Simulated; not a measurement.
# Calculations on CH$_{5}$FOSi

**1. Relaxation**

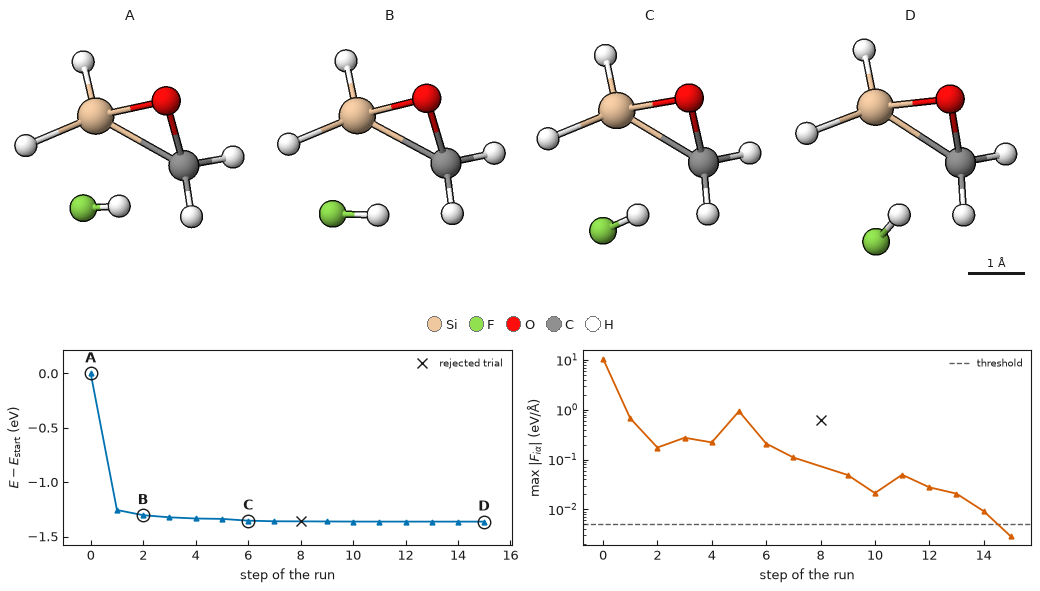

Frames of a relaxation of CH$_{5}$FOSi (started from a transition state, displaced along its imaginary mode), marked on the history of the run. A ball-and-stick model, seen from a free direction.

Level of theory: RKS PBE0-D4/def2-TZVP. (force threshold 0.005 eV/Å; at most 200 steps)

> What happens along the run?

The largest move after the best rigid fit is that of the F atom, 0.76 Å. By element the largest moves are F 0.76 Å, H 0.30 Å, Si 0.21 Å, O 0.11 Å, C 0.08 Å. Among the contacts that change: F–Si 2.324 → 3.234 Å, H–Si 2.050 → 2.465 Å, F–H 0.779 → 0.935 Å, H–Si 1.491 → 1.475 Å. Bond angles that change, for instance: H–C–H 108.8° → 113.5°, Si–C–H 124.9° → 122.2°. The energy falls by 1.363 eV in 14 accepted moves (15 points after the start). Largest force component: 11 eV/Å at the start, 0.0029 eV/Å at the end. The line search rejected the trial step at point 8 of the run, counted from 0. From step 0 to 2: the F atom moves most (0.29 Å), energy −1.304 eV. From step 2 to 6: the F atom moves most (0.38 Å), energy −0.050 eV. From step 6 to 15: the F atom moves most (0.29 Å), energy −0.009 eV.

```
step  E − E(0), eV  largest force component, eV/Å      note
   0        0.0000                        10.6279          
   1       -1.2559                         0.6722          
   2       -1.3037                         0.1741          
   3       -1.3233                         0.2739          
   4       -1.3342                         0.2211          
   5       -1.3378                         0.9332          
   6       -1.3540                         0.2095          
   7       -1.3597                         0.1099          
   8       -1.3565                         0.6292  rejected
   9       -1.3615                         0.0489          
  10       -1.3625                         0.0212          
  11       -1.3628                         0.0495          
  12       -1.3628                         0.0277          
  13       -1.3629                         0.0206          
  14       -1.3629                         0.0092          
  15       -1.3629                         0.0029
```

**2. Relaxation**

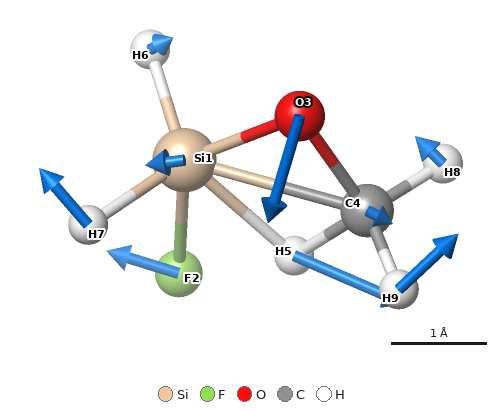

A relaxation of CH₅FOSi (started from a transition state, displaced along its imaginary mode). The starting structure is drawn; blue arrows show the displacements, at their true length. The two geometries are superimposed by the best rigid fit.

Style: ball-and-stick. Shown from a free direction.

All numbers below come from an electronic-structure code, RKS PBE0-D4/def2-TZVP.

The input:
```yaml
crystal:
  periodic: [false, false, false]
  atoms:
    - {symbol: Si, position_ang: [-0.835079, -0.240614, 0.361960]}
    - {symbol: F, position_ang: [-0.585702, 1.494054, 0.869858]}
    - {symbol: O, position_ang: [0.087335, -1.283197, -0.524686]}
    - {symbol: C, position_ang: [0.945660, -0.067520, -0.536302]}
    - {symbol: H, position_ang: [0.407850, 0.852342, 0.096083]}
    - {symbol: H, position_ang: [-0.907065, -0.771879, 1.725927]}
    - {symbol: H, position_ang: [-2.059740, 0.016518, -0.400271]}
    - {symbol: H, position_ang: [1.884619, -0.282684, -0.034596]}
    - {symbol: H, position_ang: [1.061921, 0.282980, -1.557972]}
basis:
  gaussian: {orbitals: def2-TZVP}
hamiltonian: {xc: pbe0, dispersion: d4}
relax: {f_tol: 0.005, max_steps: 200}
```

Run as
```bash
dft run in.yaml --threads 4 --pin off --events-out ev --progress --plain --max-ram 9574MiB
```

Describe the change and its energy.

Answer. The atom that moves furthest after the best rigid fit is H5 (1.30 Å). By element the largest moves are H 1.30 Å, O 1.24 Å, F 0.80 Å, Si 0.44 Å, C 0.31 Å. Near-neighbour distances that change, for instance: Si1–H5 1.676 → 3.151 Å, Si1–C4 2.002 → 2.696 Å, Si1–F2 1.825 → 1.598 Å, C4–H5 1.239 → 1.093 Å. Bonds break, among them: Si1–H5 (1.68 → 3.15 Å). Bond angles that change, for instance: Si1–O3–C4 79.1° → 125.2°, F2–Si1–O3 132.4° → 111.1°, F2–Si1–H7 95.3° → 108.1°. Among other motions, torsion angles change about O3–C4 by about 80°, Si1–O3 by about 70°. The energy falls by 274.5 kJ/mol in 23 accepted moves (25 points after the start). The largest force component goes from 2.3 to 0.0014 eV/Å. The line search rejected the trial steps at points 15, 18 of the run, counted from 0.

**3. Reaction**

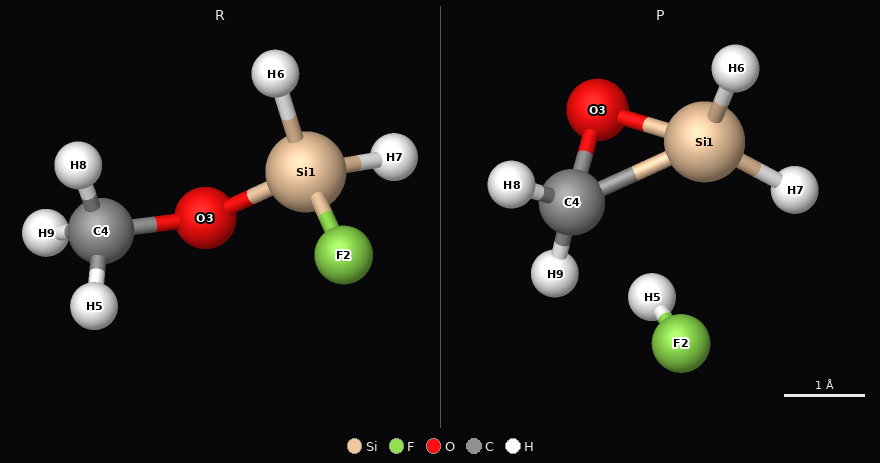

Reactant (R) and product (P) of one elementary step of CH₅FOSi. A ball-and-stick model, seen from a free direction.

Stationary points at PBE0-D4/def2-TZVP, single-point energies with CCSD(T)/CBS, PBE-D4, r2SCAN-D4 (def2-TZVPP where no basis is named). The energies are electronic, without zero-point or thermal terms, and both ends are the minima reached downhill from the saddle, with any fragments still in contact. CCSD(T)/CBS stands for a frozen-core estimate: MP2 correlation extrapolated from def2-TZVPP and def2-QZVPP, CCSD(T) minus MP2 from the smaller set.

R:
```xyz
9

Si   -1.2098   -0.1069    0.5252
F    -1.3342    1.3476    1.1741
O    -0.1898   -0.0994   -0.7366
C     1.2109    0.0564   -0.6503
H     1.4774    1.1144   -0.5782
H    -0.7025   -0.9916    1.6024
H    -2.5334   -0.4908    0.0012
H     1.6236   -0.4714    0.2170
H     1.6577   -0.3584   -1.5548
```

P:
```xyz
9

Si   -0.8374   -0.6914    0.1965
F     0.0735    2.3459    0.8303
O     0.2108   -1.5985   -0.7074
C     0.7886   -0.2643   -0.5245
H     0.2358    1.5147    0.4343
H    -0.9673   -1.0404    1.6241
H    -2.0920   -0.2685   -0.4549
H     1.7057   -0.2815    0.0623
H     0.8820    0.2840   -1.4607
```

What is the transition state like, and how high is the barrier?

Counted by bonded pieces, R holds CH₅FOSi and P holds CH₄OSi + HF. From R over the saddle to P, bonds form: Si1–C4 (2.70 → 1.92 → 1.83 Å), F2–H5 (3.32 → 1.10 → 0.93 Å). Bonds break: Si1–F2 (1.60 → 2.07 → 3.23 Å), C4–H5 (1.09 → 1.59 → 2.10 Å). The saddle has one imaginary mode, 821i cm⁻¹. With CCSD(T)/CBS the barrier is 90.0 kcal/mol from R and 12.4 kcal/mol from P, and P lies 77.6 kcal/mol above R. By Pauling bond orders of the changing bonds the saddle lies closer to P, the higher end, as Hammond's postulate suggests.

```csv
level,barrier from R (kcal/mol),barrier from P (kcal/mol),P less R (kcal/mol)
CCSD(T)/CBS,90.0,12.4,77.6
PBE-D4,77.3,7.7,69.6
r2SCAN-D4,84.4,8.5,75.9
```

Against CCSD(T)/CBS, r2SCAN-D4 comes closest on the barrier from R (−5.6 kcal/mol) and PBE-D4 misses most (−12.7 kcal/mol).

Saddle geometry:

```xyz
9

Si   -0.8037   -0.3675    0.2985
F    -0.4639    1.6029    0.8472
O     0.1281   -1.4000   -0.5872
C     0.9026   -0.1469   -0.5431
H     0.2909    1.0847    0.2455
H    -0.9047   -0.7674    1.7108
H    -2.0428    0.0142   -0.3972
H     1.8553   -0.2892   -0.0328
H     1.0381    0.2691   -1.5416
```

The saddle point in the same view, with dashed sticks for the bonds that form or break:

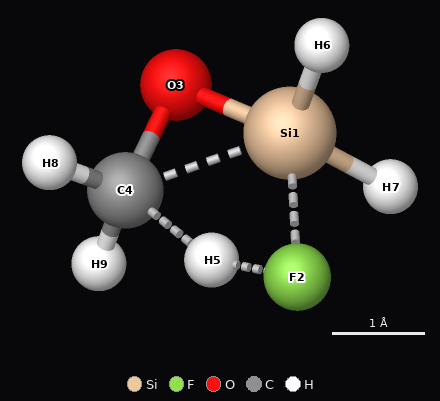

**4. Path**

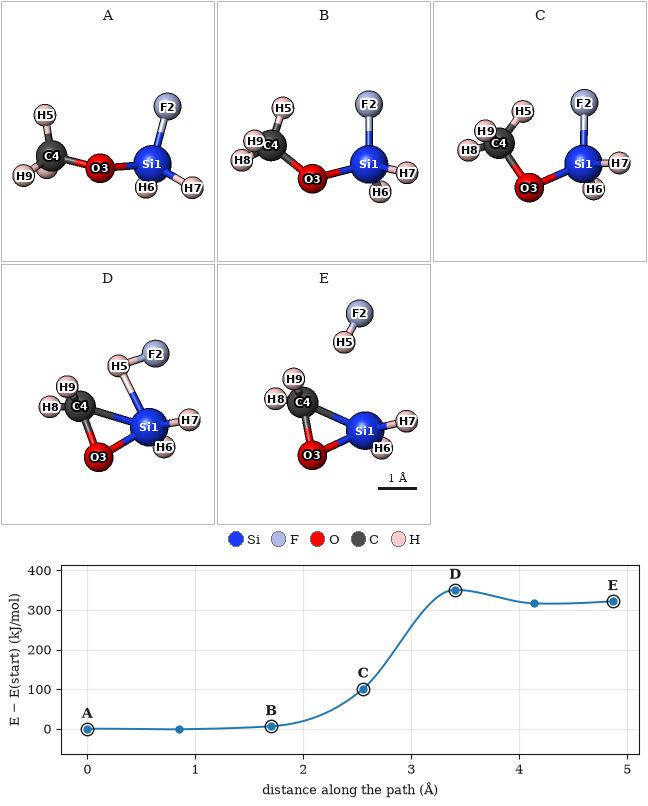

NEB run on CH$_{5}$FOSi. Images are numbered from 0 (start) to 6 (end). Frames A to E are images 0, 2, 3, 4, 6. Style: ball-and-stick. Shown at a tilt.

Computed with an electronic-structure code, RKS PBE0-D4/def2-SVP. Run with 5 movable images; climbing image.

Q: What happens along the path, and what is the barrier?

A: Breaking: C4–H5 (1.09 → 1.60 at the top → 2.10 Å), Si1–F2 (1.60 → 2.05 at the top → 3.23 Å). Forming: F2–H5 (3.32 → 1.09 at the top → 0.93 Å), Si1–C4 (2.70 → 1.94 at the top → 1.83 Å). The highest point, image 4, lies 350.8 kJ/mol above the start and 28.8 kJ/mol above the end; the end is at +322.0 kJ/mol relative to the start. Image 1 lies below both ends, at −1.0 kJ/mol, so an end isn't at the bottom of its valley. The band converged in 11 iterations. The largest component of the band force went from 4 to 0.04 eV/Å. The climbing image converged on the top of the path. The largest force component is 0.85 eV/Å at the start and 0.60 eV/Å at the end; unless such forces sit on atoms held in place, that end is no minimum, and the barrier measured from it can be far off.

Cost: 69 s on 4 threads of Arm Neoverse V1, with other jobs on the host.
